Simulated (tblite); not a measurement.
Geometry relaxation, with input and output: C2H9Si2

C2H9Si2, multiplicity 2, SMILES C[Si](C)[SiH3], computed with GFN2-xTB geometry optimisation, gas phase (tblite 0.8.0).

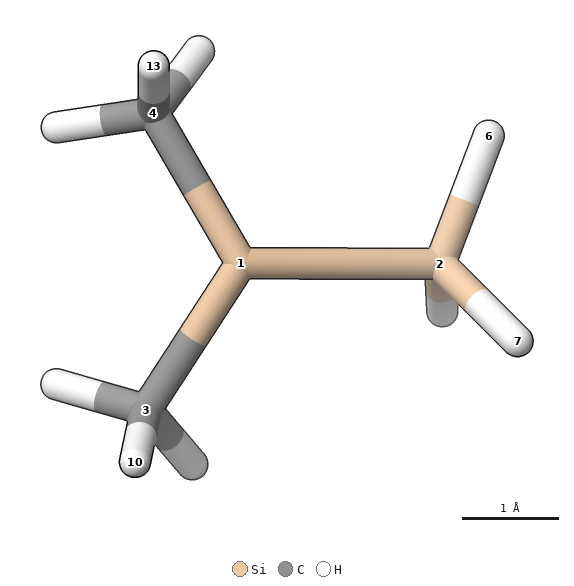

*The starting structure (stick view, seen at a tilt; atoms are numbered from 1 in the order of the input).*

Bond lengths as drawn: C–H 1.02 to 1.08 Å, C–Si 1.82 to 1.86 Å, H–Si 1.41 to 1.43 Å and Si–Si 2.21 Å.

Input file:
```
{"job": {"kind": "relax", "xc": "GFN2-xTB", "basis": "xTB"}, "charge": 0, "multiplicity": 2}
Si     0.971017     0.492257    -1.193912
Si    -0.574785     2.019030    -1.577087
C      0.503890    -1.251014    -1.633439
C      1.963917     0.679638     0.316869
H     -1.829974     1.548760    -1.134405
H     -0.237180     3.211659    -0.869009
H     -0.618944     2.309233    -2.962159
H     -0.519684    -1.310166    -1.786513
H      0.739732    -1.889385    -0.844247
H      1.007556    -1.532023    -2.478701
H      1.444290     1.325011     1.002844
H      2.108220    -0.256622     0.810039
H      2.871968     1.102769     0.108876
```

The first line tells a small driver script what to run in tblite; the rest is the geometry in Å.

Hardware: 1 CPU thread, shared host.

Run as:
```bash
OMP_NUM_THREADS=1 python <driver script> task.json out
```

The program's output:
```
step      E/eV     max force
  0    -332.64699    2.482
  1    -332.94496    1.382
  2    -333.08669    0.977
  3    -333.16356    0.560
  4    -333.19289    0.491
  5    -333.22292    0.375
  6    -333.24494    0.382
  7    -333.26340    0.308
  8    -333.27594    0.203
  9    -333.28503    0.269
 10    -333.29187    0.256
 11    -333.29638    0.221
 12    -333.29887    0.149
 13    -333.29997    0.088
 14    -333.30063    0.090
 15    -333.30124    0.110
 16    -333.30201    0.155
 17    -333.30305    0.161
 18    -333.30425    0.114
 19    -333.30526    0.117
 20    -333.30594    0.073
 21    -333.30648    0.065
 22    -333.30713    0.067
 23    -333.30801    0.111
 24    -333.30892    0.113
 25    -333.30957    0.062
 26    -333.30996    0.051
 27    -333.31027    0.043
 28    -333.31057    0.060
 29    -333.31078    0.038
 30    -333.31087    0.021
 31    -333.31093    0.023
 32    -333.31101    0.034
 33    -333.31113    0.039
 34    -333.31126    0.041
 35    -333.31135    0.031
 36    -333.31143    0.031
 37    -333.31152    0.051
 38    -333.31165    0.058
 39    -333.31179    0.040
 40    -333.31185    0.015
 41    -333.31187    0.012
 42    -333.31189    0.017
 43    -333.31192    0.029
 44    -333.31200    0.044
 45    -333.31217    0.057
 46    -333.31243    0.055
 47    -333.31274    0.042
 48    -333.31300    0.044
 49    -333.31323    0.047
 50    -333.31342    0.044
 51    -333.31357    0.033
 52    -333.31368    0.022
 53    -333.31378    0.029
 54    -333.31392    0.044
 55    -333.31418    0.056
 56    -333.31457    0.060
 57    -333.31495    0.042
 58    -333.31523    0.041
 59    -333.31545    0.049
 60    -333.31576    0.077
 61    -333.31621    0.077
 62    -333.31768    0.076
 63    -333.31844    0.092
 64    -333.32041    0.137
 65    -333.32260    0.146
 66    -333.31641    0.405
 67    -333.32628    0.081
 68    -333.32793    0.068
 69    -333.32628    0.280
 70    -333.33059    0.079
 71    -333.33200    0.087
 72    -333.32984    0.337
 73    -333.33528    0.090
 74    -333.33727    0.095
 75    -333.34063    0.344
 76    -333.34555    0.118
 77    -333.34950    0.097
 78    -333.35393    0.321
 79    -333.35717    0.062
 80    -333.35870    0.064
 81    -333.35947    0.213
 82    -333.36156    0.082
 83    -333.36264    0.067
 84    -333.36511    0.086
 85    -333.36583    0.064
 86    -333.36651    0.070
 87    -333.36778    0.059
 88    -333.36858    0.083
 89    -333.36905    0.068
 90    -333.36961    0.055
 91    -333.37005    0.057
 92    -333.37055    0.062
 93    -333.37133    0.072
 94    -333.37275    0.074
 95    -333.37371    0.093
 96    -333.37484    0.083
 97    -333.37583    0.088
 98    -333.37678    0.064
 99    -333.37670    0.134
100    -333.37783    0.047
101    -333.37831    0.042
102    -333.37950    0.070
103    -333.38000    0.063
104    -333.38035    0.048
105    -333.38092    0.038
106    -333.38107    0.047
107    -333.38127    0.040
108    -333.38147    0.034
109    -333.38162    0.031
110    -333.38178    0.036
111    -333.38197    0.044
112    -333.38217    0.040
113    -333.38231    0.035
114    -333.38241    0.028
115    -333.38249    0.024
116    -333.38257    0.028
117    -333.38267    0.030
118    -333.38280    0.041
119    -333.38301    0.053
120    -333.38328    0.050
121    -333.38362    0.052
122    -333.38401    0.047
123    -333.38436    0.064
124    -333.38477    0.067
125    -333.38517    0.053
126    -333.38556    0.061
127    -333.38590    0.079
128    -333.38657    0.118
129    -333.38732    0.098
130    -333.38878    0.072
131    -333.38899    0.061
132    -333.38939    0.051
133    -333.38968    0.046
134    -333.38989    0.034
135    -333.39002    0.022
136    -333.39018    0.024
137    -333.39028    0.025
138    -333.39044    0.025
139    -333.39054    0.023
140    -333.39063    0.020
141    -333.39069    0.017
142    -333.39075    0.017
143    -333.39079    0.016
144    -333.39083    0.015
145    -333.39086    0.013
146    -333.39089    0.014
147    -333.39092    0.013
148    -333.39095    0.013
149    -333.39097    0.010
150    -333.39098    0.010
151    -333.39100    0.011
152    -333.39102    0.012
153    -333.39107    0.019
154    -333.39114    0.022
155    -333.39123    0.026
156    -333.39134    0.026
157    -333.39145    0.028
158    -333.39156    0.027
159    -333.39166    0.023
160    -333.39172    0.018
161    -333.39175    0.014
162    -333.39178    0.016
163    -333.39181    0.017
164    -333.39185    0.017
165    -333.39189    0.018
166    -333.39192    0.023
167    -333.39195    0.016
168    -333.39196    0.008
```

Trajectory as extended XYZ (Å, eV, eV/Å), 8 of the 25 frames kept, from step=0 to step=168:
```
13
Properties=species:S:1:pos:R:3:forces:R:3 step=0 energy=-332.64699
Si    0.9710    0.4923   -1.1939    0.2650   0.3230  -1.8390
Si   -0.5748    2.0190   -1.5771    0.0530   0.3570   0.1830
C     0.5039   -1.2510   -1.6334    0.0460   0.7960   1.0700
C     1.9639    0.6796    0.3169   -0.9860  -0.5510   1.7270
H    -1.8300    1.5488   -1.1344   -1.3100  -0.1540   0.2760
H    -0.2372    3.2117   -0.8690    0.0570   0.7050   0.3620
H    -0.6189    2.3092   -2.9622   -0.1740   0.2660  -1.0450
H    -0.5197   -1.3102   -1.7865   -1.8820  -0.1910  -0.4620
H     0.7397   -1.8894   -0.8442    0.4620  -1.2580   1.1870
H     1.0076   -1.5320   -2.4787    1.0570  -0.9630  -2.0190
H     1.4443    1.3250    1.0028   -0.1130   0.2960   0.4240
H     2.1082   -0.2566    0.8100    0.2550  -0.5870   0.4240
H     2.8720    1.1028    0.1089    2.2700   0.9610  -0.2870
13
Properties=species:S:1:pos:R:3:forces:R:3 step=21 energy=-333.30648
Si    1.0944    0.5407   -1.3396   -0.0180  -0.0440   0.0410
Si   -0.6214    2.0486   -1.5923    0.0040   0.0200  -0.0080
C     0.5483   -1.2810   -1.6264    0.0050   0.0270  -0.0140
C     2.0080    0.6518    0.3491   -0.0080   0.0160  -0.0060
H    -1.9817    1.6937   -1.1636   -0.0280  -0.0160   0.0180
H    -0.3104    3.2856   -0.8718    0.0230   0.0260   0.0170
H    -0.7472    2.3924   -3.0115   -0.0020  -0.0010  -0.0410
H    -0.5275   -1.3149   -1.7812   -0.0020  -0.0410   0.0080
H     0.7855   -1.9339   -0.7898    0.0090   0.0560  -0.0020
H     1.0094   -1.7059   -2.5131    0.0130  -0.0280   0.0000
H     1.4437    1.2903    1.0249    0.0150  -0.0200   0.0260
H     2.1354   -0.3141    0.8321   -0.0300   0.0090  -0.0570
H     2.9935    1.0959    0.2424    0.0180  -0.0040   0.0180
13
Properties=species:S:1:pos:R:3:forces:R:3 step=49 energy=-333.31323
Si    1.0450    0.5556   -1.3266    0.0100  -0.0420  -0.0170
Si   -0.6509    2.0803   -1.5839   -0.0090   0.0290  -0.0190
C     0.5693   -1.2844   -1.6227    0.0110  -0.0040  -0.0010
C     1.9941    0.6316    0.3434   -0.0100  -0.0010  -0.0090
H    -2.0190    1.8112   -1.1106    0.0090  -0.0060   0.0130
H    -0.2647    3.3383   -0.9329    0.0020  -0.0200  -0.0090
H    -0.7931    2.3509   -3.0205   -0.0130   0.0010   0.0060
H    -0.4938   -1.3815   -1.8291    0.0060   0.0230   0.0060
H     0.7964   -1.9023   -0.7575   -0.0170   0.0100   0.0080
H     1.0963   -1.7126   -2.4706    0.0110   0.0020  -0.0090
H     1.4330    1.2248    1.0617    0.0270  -0.0160   0.0180
H     2.1457   -0.3565    0.7703   -0.0110   0.0120   0.0020
H     2.9717    1.0937    0.2381   -0.0120   0.0120   0.0110
13
Properties=species:S:1:pos:R:3:forces:R:3 step=70 energy=-333.33059
Si    1.0180    0.5564   -1.3153    0.0190  -0.0250  -0.0180
Si   -0.6592    2.1026   -1.5642    0.0020   0.0160  -0.0070
C     0.5965   -1.2864   -1.6534   -0.0030   0.0030   0.0000
C     1.9648    0.6056    0.3595   -0.0340   0.0220  -0.0110
H    -1.9225    2.0474   -0.8077    0.0220   0.0190   0.0490
H    -0.0440    3.3975   -1.2409   -0.0690   0.0060   0.0060
H    -1.1028    2.1556   -2.9639    0.0680  -0.0390   0.0070
H    -0.3613   -1.3851   -2.1550   -0.0310   0.0500  -0.0250
H     0.5446   -1.8650   -0.7339    0.0120   0.0130   0.0020
H     1.3381   -1.7520   -2.2964    0.0230  -0.0460   0.0360
H     1.3282    1.0121    1.1422   -0.0310  -0.0250   0.0070
H     2.2867   -0.3832    0.6775    0.0150   0.0330  -0.0360
H     2.8429    1.2436    0.3108    0.0090  -0.0260  -0.0110
13
Properties=species:S:1:pos:R:3:forces:R:3 step=98 energy=-333.37678
Si    1.0994    0.5737   -1.3579   -0.0090   0.0030   0.0340
Si   -0.5947    2.1209   -1.5258   -0.0110   0.0300   0.0560
C     0.5883   -1.2406   -1.7089   -0.0120   0.0070   0.0060
C     1.9528    0.5648    0.3611   -0.0040   0.0060  -0.0030
H    -1.5265    2.3183   -0.4014    0.0140  -0.0150  -0.0080
H    -0.0209    3.4502   -1.7690    0.0230  -0.0230  -0.0050
H    -1.4565    1.7990   -2.6652    0.0020  -0.0210  -0.0500
H     0.0037   -1.3122   -2.6205   -0.0210   0.0230  -0.0400
H    -0.0252   -1.6296   -0.8988    0.0080  -0.0170   0.0280
H     1.4439   -1.9008   -1.8211    0.0160   0.0110   0.0340
H     1.2063    0.5302    1.1537    0.0130   0.0000  -0.0130
H     2.6126   -0.2862    0.5011    0.0030  -0.0370  -0.0520
H     2.5467    1.4614    0.5120   -0.0230   0.0320   0.0150
13
Properties=species:S:1:pos:R:3:forces:R:3 step=119 energy=-333.38301
Si    1.0782    0.5915   -1.3362   -0.0250   0.0450  -0.0120
Si   -0.6114    2.1385   -1.5285   -0.0190  -0.0180   0.0080
C     0.5728   -1.2220   -1.6889   -0.0210  -0.0040   0.0240
C     1.9727    0.5413    0.3574    0.0110   0.0000  -0.0110
H    -1.5354    2.3935   -0.4098    0.0110  -0.0100  -0.0140
H    -0.0211    3.4452   -1.8403    0.0100   0.0030   0.0020
H    -1.4772    1.7643   -2.6542    0.0280   0.0060   0.0120
H     0.0771   -1.3160   -2.6509    0.0150  -0.0030   0.0060
H    -0.1148   -1.5885   -0.9285   -0.0060   0.0110   0.0050
H     1.4345   -1.8833   -1.6901    0.0070  -0.0310  -0.0310
H     1.2620    0.3453    1.1585    0.0060  -0.0060   0.0080
H     2.7249   -0.2426    0.3882    0.0060   0.0100   0.0130
H     2.4678    1.4819    0.5824   -0.0220  -0.0030  -0.0080
13
Properties=species:S:1:pos:R:3:forces:R:3 step=147 energy=-333.39092
Si    1.0680    0.5712   -1.3395   -0.0010  -0.0040   0.0010
Si   -0.6019    2.1313   -1.5540    0.0070   0.0110  -0.0020
C     0.5208   -1.2414   -1.6321    0.0020   0.0050   0.0040
C     2.0055    0.5556    0.3315   -0.0040   0.0000  -0.0100
H    -1.7098    2.2292   -0.5888   -0.0020   0.0010   0.0010
H     0.0090    3.4661   -1.5720   -0.0020  -0.0080   0.0080
H    -1.2473    1.9206   -2.8550   -0.0030   0.0030  -0.0010
H    -0.1098   -1.3197   -2.5130    0.0040  -0.0050  -0.0090
H    -0.0521   -1.6116   -0.7837    0.0000  -0.0080   0.0000
H     1.3665   -1.9094   -1.7718   -0.0040  -0.0040   0.0060
H     1.3570    0.2048    1.1328    0.0040   0.0100  -0.0020
H     2.8733   -0.0979    0.3065    0.0020  -0.0020  -0.0020
H     2.3507    1.5503    0.5981   -0.0040   0.0010   0.0050
13
Properties=species:S:1:pos:R:3:forces:R:3 step=168 energy=-333.39196
Si    1.0533    0.5555   -1.3534    0.0050  -0.0050   0.0010
Si   -0.6011    2.1343   -1.5480    0.0020   0.0050  -0.0030
C     0.5135   -1.2632   -1.6234    0.0020   0.0030   0.0030
C     2.0055    0.5668    0.3092   -0.0040  -0.0050   0.0000
H    -1.7246    2.2108   -0.5988   -0.0030   0.0000   0.0000
H     0.0313    3.4583   -1.4987   -0.0060  -0.0020   0.0030
H    -1.2272    1.9878   -2.8672    0.0030  -0.0020   0.0010
H    -0.0735   -1.3662   -2.5315    0.0040  -0.0020   0.0000
H    -0.1002   -1.6113   -0.7941    0.0010   0.0030  -0.0020
H     1.3644   -1.9348   -1.7028   -0.0070   0.0040   0.0000
H     1.3753    0.1950    1.1155    0.0030   0.0050   0.0000
H     2.8950   -0.0567    0.2783   -0.0020  -0.0020  -0.0030
H     2.3183    1.5728    0.5741    0.0000  -0.0010  -0.0010
```

Summary:

| quantity | value |
| --- | --- |
| outcome | converged |
| total energy | −333.3920 eV |
| wall time | 1.7 s |
| peak memory | 0.18 GiB |

Hardware used: one thread of Arm Neoverse V2. The machine was shared with other jobs.
